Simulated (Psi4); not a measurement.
**Run report: CuHO, single-point calculation**

System: CuHO.
Method: MP2/def2-TZVP, RHF (Psi4 1.11).

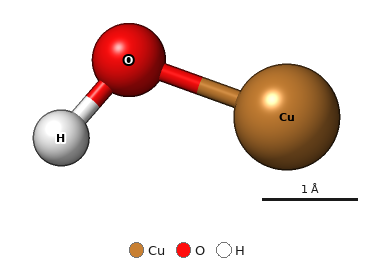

*The input geometry (ball-and-stick view, seen at a tilt). Sticks mark near contacts.*

Bond lengths as drawn: Cu–O 1.78 Å and H–O 1.11 Å.

The input (job.dat)
```
memory 1.6 GB

molecule m {
  0 1
  Cu    -1.201836     0.420365    -0.608481
  O      0.363824     0.442925     0.248499
  H      0.739920    -0.593080     0.336920
  symmetry c1
}

set globals {
  num_frozen_docc 6
}

energy("mp2/def2-TZVP")
```

Run on 1 thread of Intel Xeon @ 2.50GHz (Skylake/Cascade Lake), 96 GiB of memory available, shared host.

Run as:
```bash
psi4 job.dat job.out -n 1
```

Log
```
Psi4 1.11 release

    SCF Algorithm Type (re)set to DF.

   => Loading Basis Set <=

    Name: DEF2-TZVP
    Role: ORBITAL
    Keyword: BASIS

         ---------------------------------------------------------
                                   SCF
                              RHF Reference
                        1 Threads,   1525 MiB Core
         ---------------------------------------------------------

  ==> Geometry <==

    Molecular point group: c1
    Full point group: Cs

    Geometry (in Angstrom), charge = 0, multiplicity = 1:

       Center              X                  Y                   Z               Mass
    ------------   -----------------  -----------------  -----------------  -----------------
         CU          -0.384360092219     0.008303999949    -0.000000000000    62.929597720000
         O            1.400493114378     0.030974255775     0.000000000000    15.994914619570
         H            1.772984532106    -1.010093935171     0.000000000000     1.007825032230

  Running in c1 symmetry.

  Rotational constants: A =     16.72759  B =      0.38420  C =      0.37557 [cm^-1]
  Rotational constants: A = 501480.66712  B =  11518.04914  C =  11259.44137 [MHz]
  Nuclear repulsion =   79.039762890838858

  Charge       = 0
  Multiplicity = 1
  Electrons    = 38
  Nalpha       = 19
  Nbeta        = 19

  ==> Algorithm <==

  SCF Algorithm Type is DF.
  DIIS enabled.
  MOM disabled.
  Fractional occupation disabled.
  Guess Type is SAD.
  Energy threshold   = 1.00e-08
  Density threshold  = 1.00e-08
  Integral threshold = 1.00e-12

  ==> Primary Basis <==

  Basis Set: DEF2-TZVP
    Blend: DEF2-TZVP
    Number of shells: 30
    Number of basis functions: 82
    Number of Cartesian functions: 94
    Spherical Harmonics?: true
    Max angular momentum: 3

   => Loading Basis Set <=

    Name: (DEF2-TZVP AUX)
    Role: JKFIT
    Keyword: DF_BASIS_SCF

  ==> Integral Setup <==

  DFHelper Memory: AOs need 0.021 GiB; user supplied 1.118 GiB.
  SCF_SUBTYPE=INCORE selected. In-core MEM_DF algorithm will be used.
  Using in-core AOs.

  ==> MemDFJK: Density-Fitted J/K Matrices <==

    J tasked:                   Yes
    K tasked:                   Yes
    wK tasked:                   No
    Memory [MiB]:              1144
    Algorithm:                 Core
    Schwarz Cutoff:           1E-12
    Mask sparsity (%):       0.3867
    Fitting Condition:        1E-10

   => Auxiliary Basis Set <=

  Basis Set: (DEF2-TZVP AUX)
    Blend: DEF2-UNIVERSAL-JKFIT
    Number of shells: 89
    Number of basis functions: 359
    Number of Cartesian functions: 490
    Spherical Harmonics?: true
    Max angular momentum: 6

  Minimum eigenvalue in the overlap matrix is 5.4401087743E-03.
  Reciprocal condition number of the overlap matrix is 1.1268460145E-03.
    Using symmetric orthogonalization.

  ==> Pre-Iterations <==

  SCF Guess: Superposition of Atomic Densities via on-the-fly atomic UHF (no occupation information).

   -------------------------
    Irrep   Nso     Nmo
   -------------------------
     A         82      82
   -------------------------
    Total      82      82
   -------------------------

  ==> Iterations <==

                           Total Energy        Delta E     RMS |[F,P]|

   @DF-RHF iter SAD: -1710.48028615984776   -1.71048e+03   0.00000e+00
   @DF-RHF iter   1: -1712.11004490575647   -1.62976e+00   4.51967e-02 ADIIS/DIIS
   @DF-RHF iter   2: -1679.64056926706076    3.24695e+01   9.68967e-02 ADIIS/DIIS
   @DF-RHF iter   3: -1713.40015796947114   -3.37596e+01   3.24174e-02 ADIIS/DIIS
   @DF-RHF iter   4: -1714.35411122999153   -9.53953e-01   2.78954e-03 ADIIS/DIIS
   @DF-RHF iter   5: -1714.36436900915237   -1.02578e-02   2.68663e-04 ADIIS/DIIS
   @DF-RHF iter   6: -1714.36512551111650   -7.56502e-04   2.23147e-04 ADIIS/DIIS
   @DF-RHF iter   7: -1714.36537819409136   -2.52683e-04   1.00242e-04 ADIIS/DIIS
   @DF-RHF iter   8: -1714.36545530485250   -7.71108e-05   3.68343e-05 DIIS
   @DF-RHF iter   9: -1714.36549199034971   -3.66855e-05   1.75652e-05 DIIS
   @DF-RHF iter  10: -1714.36550014757813   -8.15723e-06   1.12050e-05 DIIS
   @DF-RHF iter  11: -1714.36550136181177   -1.21423e-06   1.28013e-06 DIIS
   @DF-RHF iter  12: -1714.36550138694975   -2.51380e-08   4.66207e-07 DIIS
   @DF-RHF iter  13: -1714.36550139043766   -3.48791e-09   1.24872e-07 DIIS
   @DF-RHF iter  14: -1714.36550139067731   -2.39652e-10   5.48764e-08 DIIS
   @DF-RHF iter  15: -1714.36550139072278   -4.54747e-11   2.17742e-08 DIIS
   @DF-RHF iter  16: -1714.36550139073665   -1.38698e-11   7.29389e-09 DIIS
  Energy and wave function converged.

  ==> Post-Iterations <==

    Orbital Energies [Eh]
    ---------------------

    Doubly Occupied:

       1A   -328.809551     2A    -40.840589     3A    -35.640742
       4A    -35.640252     5A    -35.636706     6A    -20.467252
       7A     -5.033650     8A     -3.347853     9A     -3.345773
      10A     -3.345064    11A     -1.164058    12A     -0.554350
      13A     -0.526607    14A     -0.520010    15A     -0.511151
      16A     -0.511081    17A     -0.456613    18A     -0.381131
      19A     -0.376018

    Virtual:

      20A      0.009429    21A      0.168692    22A      0.210639
      23A      0.222008    24A      0.224040    25A      0.246648
      26A      0.260354    27A      0.263554    28A      0.324701
      29A      0.329522    30A      0.547880    31A      0.611811
      32A      0.748395    33A      0.767387    34A      0.833116
      35A      0.971854    36A      1.089446    37A      1.090144
      38A      1.095215    39A      1.105475    40A      1.322304
      41A      1.582582    42A      1.713426    43A      1.957413
      44A      2.016721    45A      2.030877    46A      2.348755
      47A      2.349629    48A      2.535314    49A      2.557337
      50A      2.627179    51A      2.766336    52A      2.880301
      53A      3.146401    54A      3.230662    55A      3.305213
      56A      3.583432    57A      4.010566    58A      4.207252
      59A      4.207848    60A      4.222260    61A      4.236935
      62A      4.388864    63A      5.674294    64A      5.688152
      65A      5.704846    66A      5.799591    67A      5.841792
      68A      5.860378    69A      6.293087    70A      6.323640
      71A      6.323645    72A      6.324209    73A      6.324543
      74A      6.324701    75A      6.334858    76A      6.427938
      77A      6.929842    78A      6.992523    79A      7.024306
      80A      7.296559    81A      7.496571    82A     44.913295

    Final Occupation by Irrep:
              A
    DOCC [    19 ]
    NA   [    19 ]
    NB   [    19 ]

  @DF-RHF Final Energy: -1714.36550139073665

   => Energetics <=

    Nuclear Repulsion Energy =             79.0397628908388583
    One-Electron Energy =               -2552.5936212353763040
    Two-Electron Energy =                 759.1883569538006213
    Total Energy =                      -1714.3655013907366538

Computation Completed

Properties will be evaluated at   0.000000,   0.000000,   0.000000 [a0]

Properties computed using the SCF density matrix

 Multipole Moments:

 ------------------------------------------------------------------------------------
     Multipole            Electronic (a.u.)      Nuclear  (a.u.)        Total (a.u.)
 ------------------------------------------------------------------------------------

 L = 1.  Multiply by 2.5417464519 to convert [e a0] to [Debye]
 Dipole X            :         -5.6031731            3.4591187           -2.1440544
 Dipole Y            :          0.4874538           -0.9854617           -0.4980079
 Dipole Z            :         -0.0000000            0.0000000           -0.0000000
 Magnitude           :                                                    2.2011318

 ------------------------------------------------------------------------------------

	total time  =          2 seconds =       0.03 minutes

  //>>>>>>>>>>>>>>>>>>>>>>>>>>>>>>>>>>>//
  //               DFMP2               //
  //<<<<<<<<<<<<<<<<<<<<<<<<<<<<<<<<<<<//

   => Loading Basis Set <=

    Name: (DEF2-TZVP AUX)
    Role: RIFIT
    Keyword: DF_BASIS_MP2

	 --------------------------------------------------------
	                          DF-MP2
	      2nd-Order Density-Fitted Moller-Plesset Theory
	              RMP2 Wavefunction,   1 Threads

	 --------------------------------------------------------

   => Auxiliary Basis Set <=

  Basis Set: (DEF2-TZVP AUX)
    Blend: DEF2-TZVP-RI
    Number of shells: 67
    Number of basis functions: 273
    Number of Cartesian functions: 369
    Spherical Harmonics?: true
    Max angular momentum: 5

	 --------------------------------------------------------
	                 NBF =    82, NAUX =   273
	 --------------------------------------------------------
	   CLASS    FOCC     OCC    AOCC    AVIR     VIR    FVIR
	   PAIRS       6      19      13      63      63       0
	 --------------------------------------------------------

	-----------------------------------------------------------
	 ==================> DF-MP2 Energies <====================
	-----------------------------------------------------------
	 Reference Energy          =   -1714.3655013907366538 [Eh]
	 Singles Energy            =      -0.0000000000000000 [Eh]
	 Same-Spin Energy          =      -0.3119688012920951 [Eh]
	 Opposite-Spin Energy      =      -0.6381549800623605 [Eh]
	 Correlation Energy        =      -0.9501237813544556 [Eh]
	 Total Energy              =   -1715.3156251720911314 [Eh]
	-----------------------------------------------------------
	 ================> DF-SCS-MP2 Energies <==================
	-----------------------------------------------------------
	 SCS Same-Spin Scale       =       0.3333333333333333 [-]
	 SCS Opposite-Spin Scale   =       1.2000000000000000 [-]
	 SCS Same-Spin Energy      =      -0.1039896004306984 [Eh]
	 SCS Opposite-Spin Energy  =      -0.7657859760748326 [Eh]
	 SCS Correlation Energy    =      -0.8697755765055309 [Eh]
	 SCS Total Energy          =   -1715.2352769672422710 [Eh]
	-----------------------------------------------------------

	total time  =          0 seconds =       0.00 minutes

    Psi4 run time: 0:00:01.46
```

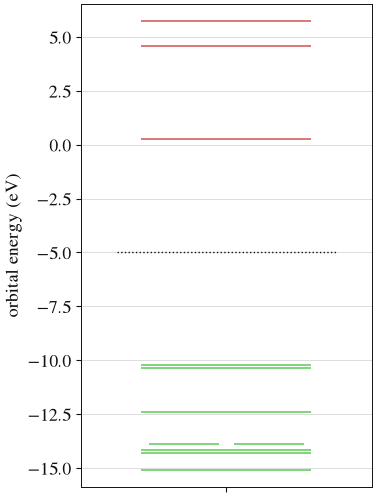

*Orbital energies near the frontier (SCF reference); the dotted line parts filled from empty levels, and levels within 0.02 eV of each other stand side by side.*

Highest filled −10.23 eV, lowest empty 0.26 eV, 10.49 eV apart.

Key numbers

```csv
quantity,value
outcome,converged
total energy,−1715.315625 hartree
SCF energy,−1714.365501 hartree
MP2 energy,−1715.315625 hartree
correlation energy,−0.950124 hartree
basis functions,82
HOMO of the SCF reference,−10.23 eV
LUMO of the SCF reference,0.26 eV
wall time,2.9 s
peak memory,0.24 GiB
```
